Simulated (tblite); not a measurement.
# Saddle-point search, with input and output: B₂NH₂BrCl₂

B₂NH₂BrCl₂, computed with GFN2-xTB saddle search (eigenvector following) and harmonic vibrations, gas phase (tblite 0.8.0).

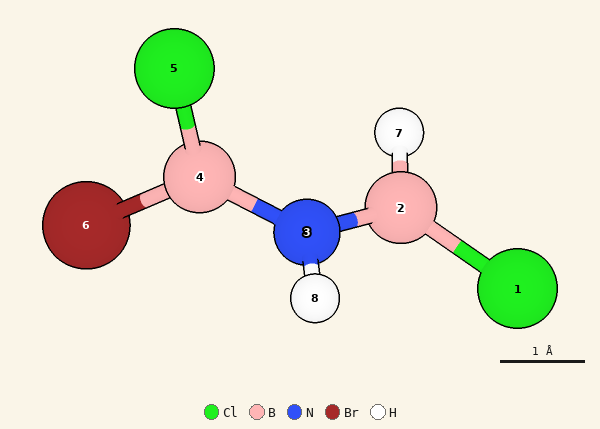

Figure 1. The structure as given in the input (ball-and-stick view, seen at a tilt; atoms are numbered from 1 in the order of the input). Bond lengths as drawn: B–Br 1.88 Å, B–Cl 1.71 Å, B–H 1.17 Å, B–N 1.40 to 1.45 Å and H–N 1.01 Å.

The input
```
{"job": {"xc": "GFN2-xTB", "basis": "xTB", "kind": "saddle"}, "charge": 0, "multiplicity": 1}
Cl     2.465153     0.285585     1.754188
B      0.775018     0.495051     1.615882
N      0.141211     0.126061     0.420419
B     -1.260511     0.233627     0.073592
Cl    -2.337751    -1.064992     0.377432
Br    -1.900234     1.804563    -0.731215
H      0.152930     0.935260     2.503484
H      0.747137    -0.250281    -0.299530
```

The first line tells a small driver script what to run in tblite; the rest is the geometry in Å.

Run on 1 CPU thread, shared host.

Launched with:
```bash
OMP_NUM_THREADS=1 python <driver script> task.json out
```

What the program printed
```
step      E/eV     max force
  0    -537.29519   0.0624
  1    -537.29602   0.0071
  2    -537.29603   0.0000
lowest wavenumbers (cm-1): -198.4 59.9 113.3 178.7 266.7 301.6
```

Trajectory as extended XYZ (Å, eV, eV/Å), 3 frames, from step=0 to step=2
```
8
Properties=species:S:1:pos:R:3:forces:R:3 step=0 energy=-537.29519
Cl    2.4652    0.2856    1.7542   -0.0020  -0.0050   0.0020
B     0.7750    0.4951    1.6159   -0.0020  -0.0250   0.0090
N     0.1412    0.1261    0.4204    0.0050   0.0570   0.0030
B    -1.2605    0.2336    0.0736    0.0080  -0.0480  -0.0390
Cl   -2.3378   -1.0650    0.3774   -0.0020   0.0070   0.0130
Br   -1.9002    1.8046   -0.7312   -0.0050   0.0090   0.0140
H     0.1529    0.9353    2.5035    0.0020   0.0130  -0.0050
H     0.7471   -0.2503   -0.2995   -0.0050  -0.0090   0.0030
8
Properties=species:S:1:pos:R:3:forces:R:3 step=1 energy=-537.29602
Cl    2.4588    0.2551    1.7692   -0.0070   0.0010  -0.0010
B     0.7736    0.4929    1.6152    0.0020  -0.0010  -0.0030
N     0.1461    0.1434    0.4104    0.0010   0.0010   0.0040
B    -1.2575    0.2346    0.0664    0.0000  -0.0010   0.0000
Cl   -2.3243   -1.0664    0.3969    0.0030   0.0030  -0.0010
Br   -1.9177    1.7991   -0.7346    0.0010  -0.0030   0.0010
H     0.1506    0.9432    2.4972    0.0010  -0.0010  -0.0010
H     0.7533   -0.2370   -0.3063    0.0000   0.0000   0.0000
8
Properties=species:S:1:pos:R:3:forces:R:3 step=2 energy=-537.29603
Cl    2.4585    0.2553    1.7689    0.0000   0.0000   0.0000
B     0.7735    0.4929    1.6152    0.0000   0.0000   0.0000
N     0.1461    0.1434    0.4106    0.0000   0.0000   0.0000
B    -1.2574    0.2345    0.0664    0.0000   0.0000   0.0000
Cl   -2.3242   -1.0663    0.3967    0.0000   0.0000   0.0000
Br   -1.9175    1.7990   -0.7346    0.0000   0.0000   0.0000
H     0.1508    0.9432    2.4973    0.0000   0.0000   0.0000
H     0.7532   -0.2371   -0.3062    0.0000   0.0000   0.0000
```

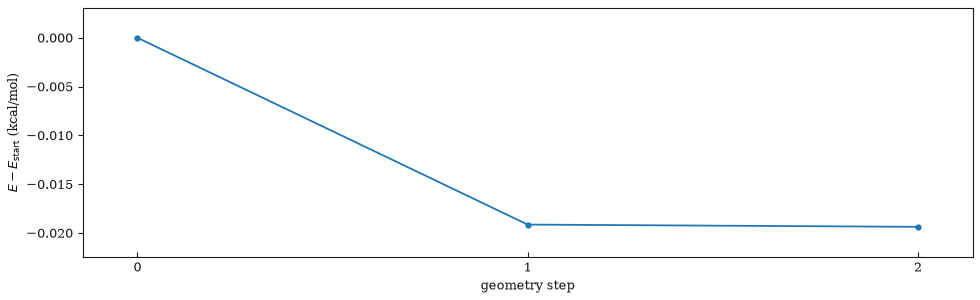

Figure 2. Progress of the saddle-point search, step by step (steps are counted from 0).

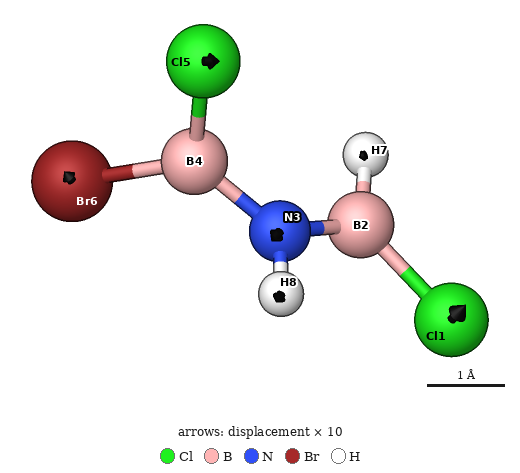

Figure 3. The starting structure with the displacements as black arrows, magnified 10 times (ball-and-stick view, seen at a tilt). The two geometries are laid on each other by the best rigid fit. The atom that moves furthest after the best rigid fit is Cl1 (0.034 Å). Largest moves by element: Cl 0.034 Å, N 0.020 Å, Br 0.018 Å, H 0.016 Å, B 0.008 Å. After 2 geometry steps the energy has fallen by 0.02 kcal/mol. Largest force component: 0.057 eV/Å at the start, under 0.0001 eV/Å at the end. (Atoms are counted from 1 in the order of the input.)

Summary

```csv
quantity,value
outcome,converged
total energy,−537.2960 eV
point group,C1
wall time,3.8 s
peak memory,0.19 GiB
```

Hardware used: one thread of Intel Xeon at 2.5 GHz. The machine was shared with other jobs.
